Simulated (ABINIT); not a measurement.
**Run report: CrTe, single-point calculation (part 1 of 2)**

The run: single-point calculation of CrTe (2 atoms in the cell). Method and program: Kohn-Sham DFT of a periodic cell, PBEsol, DFT+U, JTH PAW PBE v2.0, spin-polarised (ABINIT 10.8.3).

The structure was built on a prototype by a generator; it need not be a known phase.

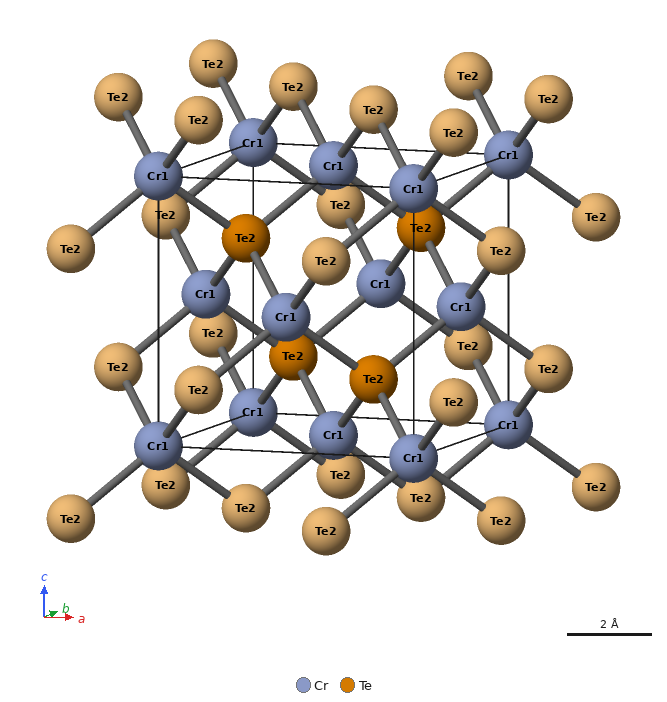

The structure (ball-and-stick view of the cell 4 times as large as that of the calculation, set on its symmetry axes, seen slightly off an axis; neighbours outside the cell are drawn fainter; atoms are numbered from 1 in the order of the input). An atom can appear more than once, as a periodic image.

The input:
```
# Pseudopotentials
pp_dirpath "./"
pseudos "Cr.GGA_PBE-JTH.xml, Te.GGA_PBE-JTH.xml"

# Structure
acell 3*1.0 Angstrom
rprim
     0.0000000000     3.2450425500     3.2450425500
     3.2450425500     0.0000000000     3.2450425500
     3.2450425500     3.2450425500     0.0000000000
ntypat 2
znucl 24 52
natom 2
typat 1 2
xred
     0.0000000000     0.0000000000     0.0000000000
     0.2500000000     0.2500000000     0.2500000000

# Plane-wave basis
ecut 23.0
pawecutdg 45.0
pawxcdev 0

# k points
kptopt 1
ngkpt 5 5 5
nshiftk 1
shiftk 0.0 0.0 0.0

# Exchange and correlation
ixc -116133

# Bands and occupations
nband 15
occopt 7
tsmear 0.00183747

# Spin
nsppol 2
spinat
     0.0000000000     0.0000000000     4.0000000000
     0.0000000000     0.0000000000     0.0000000000

# DFT+U
usepawu 1
lpawu 2 -1
upawu 5.0 0.0 eV
jpawu 0.7 0.0 eV

# SCF cycle
nstep 100
tolvrs 1.0e-9

# Output
iomode 3
prtwf 0
prtden 0
prteig 0
prtebands 0
prtvol 2
```

Launch command:
```bash
abinit run.abi > log 2>&1
```

What the program printed:
```
.Version 10.8.3 of ABINIT
 Symmetries : space group F-4 3 m (#216); Bravais cF (face-center cubic)
================================================================================
 Values of the parameters that define the memory need of the present run
     intxc =       0    ionmov =       0      iscf =      17    lmnmax =      18
     lnmax =       6     mgfft =      40  mpssoang =       3    mqgrid =    3001
     natom =       2  nloc_mem =       2    nspden =       2   nspinor =       1
    nsppol =       2      nsym =      24    n1xccc =       1    ntypat =       2
    occopt =       7   xclevel =       2
       mpw =        2446          nfft =       64000          nkpt =          10
 PAW method is used; the additional fine FFT grid is defined by:
   mgfftf=        54    nfftf =    157464
================================================================================
================================================================================

--------------------------------------------------------------------------------
------------- Echo of variables that govern the present computation ------------
--------------------------------------------------------------------------------
 -outvars: echo values of preprocessed input variables --------
            acell      1.8897261259E+00  1.8897261259E+00  1.8897261259E+00 Bohr
              amu      5.19961000E+01  1.27600000E+02
             ecut      2.30000000E+01 Hartree
              ixc     -116133
            jpawu      2.57245255E-02  0.00000000E+00 Hartree
         kptrlatt        5    0    0      0    5    0      0    0    5
          kptrlen      4.33614968E+01
            lpawu           2      -1
            natom           2
            nband          15
            ngfft          40      40      40
          ngfftdg          54      54      54
             nkpt          10
           nspden           2
           nsppol           2
            nstep         100
             nsym          24
           ntypat           2
           occopt           7
        pawecutdg      4.50000000E+01 Hartree
         pawxcdev           0
           prtden           0
        prtebands           0
           prteig           0
           prtvol           2
            prtwf           0
            rprim      0.0000000000E+00  3.2450425500E+00  3.2450425500E+00
                       3.2450425500E+00  0.0000000000E+00  3.2450425500E+00
                       3.2450425500E+00  3.2450425500E+00  0.0000000000E+00
          spgroup         216
           spinat      0.0000000000E+00  0.0000000000E+00  4.0000000000E+00
                       0.0000000000E+00  0.0000000000E+00  0.0000000000E+00
           tolvrs      1.00000000E-09
           tsmear      1.83747000E-03 Hartree
            typat      1  2
            upawu      1.83746611E-01  0.00000000E+00 Hartree
          usepawu           1
           useylm           1
           xangst      0.0000000000E+00  0.0000000000E+00  0.0000000000E+00
                       1.6225212750E+00  1.6225212750E+00  1.6225212750E+00
            xcart      0.0000000000E+00  0.0000000000E+00  0.0000000000E+00
                       3.0661208432E+00  3.0661208432E+00  3.0661208432E+00
             xred      0.0000000000E+00  0.0000000000E+00  0.0000000000E+00
                       2.5000000000E-01  2.5000000000E-01  2.5000000000E-01
            znucl       24.00000   52.00000

================================================================================

 chkinp: Checking input parameters for consistency.

================================================================================
== DATASET  1 ==================================================================

--- !DatasetInfo
iteration_state: {dtset: 1, }
dimensions: {natom: 2, nkpt: 10, mband: 15, nsppol: 2, nspinor: 1, nspden: 2, mpw: 2446, }
cutoff_energies: {ecut:  23.0, pawecutdg:  45.0, }
electrons: {nelect:   2.00000000E+01, charge:   0.00000000E+00, occopt:   7.00000000E+00, tsmear:   1.83747000E-03, }
meta: {optdriver: 0, ionmov: 0, optcell: 0, iscf: 17, paral_kgb: 0, }
...

 Real(R)+Recip(G) space primitive vectors, cartesian coordinates (Bohr,Bohr^-1):
 R(1)=  0.0000000  6.1322417  6.1322417  G(1)= -0.0815363  0.0815363  0.0815363
 R(2)=  6.1322417  0.0000000  6.1322417  G(2)=  0.0815363 -0.0815363  0.0815363
 R(3)=  6.1322417  6.1322417  0.0000000  G(3)=  0.0815363  0.0815363 -0.0815363
 Unit cell volume ucvol=  4.6119839E+02 bohr^3
 Angles (23,13,12)=  6.00000000E+01  6.00000000E+01  6.00000000E+01 degrees

 Coarse grid specifications (used for wave-functions):

 getcut: wavevector=  0.0000  0.0000  0.0000  ngfft=  40  40  40
         ecut(hartree)=     23.000   => boxcut(ratio)=   2.13647

 Fine grid specifications (used for densities):

 getcut: wavevector=  0.0000  0.0000  0.0000  ngfft=  54  54  54
         ecut(hartree)=     45.000   => boxcut(ratio)=   2.06270

--- Pseudopotential description ------------------------------------------------
- pspini: atom type   1  psp file is ./Cr.GGA_PBE-JTH.xml
 Pseudopotential format is: paw10
 basis_size (lnmax)=  6 (lmn_size= 18), orbitals=   0   0   1   1   2   2
 Spheres core radius: rc_sph= 2.10817612
 Shapefunction is SIN type: shapef(r)=[sin(pi*r/rshp)/(pi*r/rshp)]**2
 Radius for shape functions =  1.80035846
 Compensation charge density is not taken into account in XC energy/potential

- pspini: atom type   2  psp file is ./Te.GGA_PBE-JTH.xml
 Pseudopotential format is: paw10
 basis_size (lnmax)=  4 (lmn_size=  8), orbitals=   0   0   1   1
 Spheres core radius: rc_sph= 2.31107438
 Shapefunction is SIN type: shapef(r)=[sin(pi*r/rshp)/(pi*r/rshp)]**2
 Radius for shape functions =  2.10488624
 Compensation charge density is not taken into account in XC energy/potential

   2.74355603E+03                                ecore*ucvol(ha*bohr**3)
--------------------------------------------------------------------------------

 ******************************************
 DFT+U Method used: FLL
 ******************************************

================================================================================

--- !BeginCycle
iteration_state: {dtset: 1, }
solver: {iscf: 17, nstep: 100, nline: 4, wfoptalg: 10, }
tolerances: {tolvrs: 1.00E-09, }
...

     iter   Etot(hartree)      deltaE(h)  residm     nres2   difmagsph maxmagsph
 ETOT  1  -94.624609987912    -9.462E+01 4.804E+00 1.719E+02 2.688E+00 2.688E+00
 ETOT  2  -95.909462456483    -1.285E+00 1.122E-01 4.269E+02 3.513E-01 2.337E+00
 ETOT  3  -95.533554652174     3.759E-01 6.864E-02 6.415E+01 6.824E-01 3.019E+00
 ETOT  4  -95.535542705528    -1.988E-03 8.476E-03 2.141E+01 5.583E-01 3.578E+00
 ETOT  5  -95.558254541758    -2.271E-02 7.267E-03 1.023E+01 1.813E-01 3.759E+00
 ETOT  6  -95.568062719769    -9.808E-03 2.656E-03 8.088E+00 3.986E-02 3.799E+00
 ETOT  7  -95.576804265172    -8.742E-03 1.457E-03 7.367E-01 4.428E-02 3.843E+00
 ETOT  8  -95.574999228227     1.805E-03 2.235E-03 5.706E-01 1.258E-02 3.830E+00
 ETOT  9  -95.577930896615    -2.932E-03 4.932E-04 4.298E-01 5.721E-02 3.773E+00
 ETOT 10  -95.577778665004     1.522E-04 3.521E-04 6.950E-02 1.112E-02 3.762E+00
 ETOT 11  -95.577925631623    -1.470E-04 2.378E-04 1.414E-02 1.960E-02 3.742E+00
 ETOT 12  -95.577933917143    -8.286E-06 2.416E-04 5.726E-04 9.409E-03 3.733E+00
 ETOT 13  -95.577944056707    -1.014E-05 2.434E-04 1.061E-03 1.711E-03 3.731E+00
 ETOT 14  -95.577944271579    -2.149E-07 1.867E-04 1.295E-04 1.849E-03 3.733E+00
 ETOT 15  -95.577945128525    -8.569E-07 1.848E-04 1.489E-05 1.325E-04 3.733E+00
 ETOT 16  -95.577945248659    -1.201E-07 1.356E-04 2.318E-06 2.525E-04 3.733E+00
 ETOT 17  -95.577945335180    -8.652E-08 1.344E-04 6.995E-07 1.718E-04 3.733E+00
 ETOT 18  -95.577945342343    -7.163E-09 9.474E-05 6.037E-07 2.145E-05 3.733E+00
 ETOT 19  -95.577945345349    -3.006E-09 9.396E-05 9.949E-08 3.440E-05 3.733E+00
 ETOT 20  -95.577945347342    -1.993E-09 6.430E-05 2.906E-08 2.528E-05 3.733E+00
 ETOT 21  -95.577945347509    -1.672E-10 6.399E-05 4.437E-09 1.130E-05 3.733E+00
 ETOT 22  -95.577945347563    -5.309E-11 4.290E-05 1.263E-09 2.738E-06 3.733E+00
 ETOT 23  -95.577945347571    -8.114E-12 4.294E-05 4.280E-10 1.206E-06 3.733E+00

 At SCF step   23       nres2   =  4.28E-10 < tolvrs=  1.00E-09 =>converged.

 Cartesian components of stress tensor (hartree/bohr^3)
  sigma(1 1)=  1.21434886E-04  sigma(3 2)=  0.00000000E+00
  sigma(2 2)=  1.21434886E-04  sigma(3 1)=  0.00000000E+00
  sigma(3 3)=  1.21434886E-04  sigma(2 1)=  0.00000000E+00

--- !ResultsGS
iteration_state: {dtset: 1, }
comment   : Summary of ground state results
lattice_vectors:
- [  0.0000000,   6.1322417,   6.1322417, ]
- [  6.1322417,   0.0000000,   6.1322417, ]
- [  6.1322417,   6.1322417,   0.0000000, ]
lattice_lengths: [   8.67230,    8.67230,    8.67230, ]
lattice_angles: [ 60.000,  60.000,  60.000, ] # degrees, (23, 13, 12)
lattice_volume:   4.6119839E+02
convergence: {deltae: -8.114E-12, res2:  4.280E-10, residm:  4.294E-05, diffor: null, }
etotal    :  -9.55779453E+01
entropy   :   0.00000000E+00
fermie    :  -1.22328484E-01
cartesian_stress_tensor: # hartree/bohr^3
- [  1.21434886E-04,   0.00000000E+00,   0.00000000E+00, ]
- [  0.00000000E+00,   1.21434886E-04,   0.00000000E+00, ]
- [  0.00000000E+00,   0.00000000E+00,   1.21434886E-04, ]
pressure_GPa:  -3.5727E+00
xred      :
- [  0.0000E+00,   0.0000E+00,   0.0000E+00, Cr]
- [  2.5000E-01,   2.5000E-01,   2.5000E-01, Te]
cartesian_forces: # hartree/bohr
- [ -0.00000000E+00,  -0.00000000E+00,  -0.00000000E+00, ]
- [ -0.00000000E+00,  -0.00000000E+00,  -0.00000000E+00, ]
force_length_stats: {min:   0.00000000E+00, max:   0.00000000E+00, mean:   0.00000000E+00, }
...

 Integrated electronic and magnetization densities in atomic spheres:
 ------------------------------------------------------------------------------------------------------------
 Radius=ratsph(iatom), smearing ratsm=  0.0000. Diff(up-dn)=approximate z local magnetic moment.
    Atom    Radius    up_density   dn_density  Total(up+dn)  Diff(up-dn)
    1 Cr   2.10818     7.866537     4.133946     12.000483     3.732591
    2 Te   2.31107     1.453916     1.703820      3.157737    -0.249904
 ------------------------------------------------------------------------------------------------------------
  Sum:                 9.320454     5.837766     15.158220     3.482688
 Total magnetization (from the atomic spheres):                3.482688
 Total magnetization (exact up - dn):                          3.999998

 ---------- DFT+U DATA ---------------------------------------------------

 ====== For Atom     1, occupations for correlated orbitals. lpawu =   2

 Atom   1. Occ. for lpawu and for spin  1 =   3.77665
 Atom   1. Occ. for lpawu and for spin  2 =   0.07995
 => On atom   1,  local Mag. for lpawu is       -3.696701

 == Occupation matrix for correlated orbitals:

 Occupation matrix for spin  1
     0.70319    0.00000    0.00000    0.00000    0.00000
     0.00000    0.70319    0.00000    0.00000    0.00000
     0.00000    0.00000    0.83354    0.00000    0.00000
     0.00000    0.00000    0.00000    0.70319    0.00000
     0.00000    0.00000    0.00000    0.00000    0.83354

 Occupation matrix for spin  2
     0.02270    0.00000    0.00000    0.00000    0.00000
     0.00000    0.02270    0.00000    0.00000    0.00000
     0.00000    0.00000    0.00592    0.00000    0.00000
     0.00000    0.00000    0.00000    0.02270    0.00000
     0.00000    0.00000    0.00000    0.00000    0.00592

================================================================================

 ----iterations are completed or convergence reached----
```

Run time: the PBEsol+U single point behind this (2 atoms in its input) took 1.8 min of wall time on one thread of Intel Xeon Platinum 8259CL (Skylake/Cascade Lake). The host was shared with other jobs, which can slow a run.
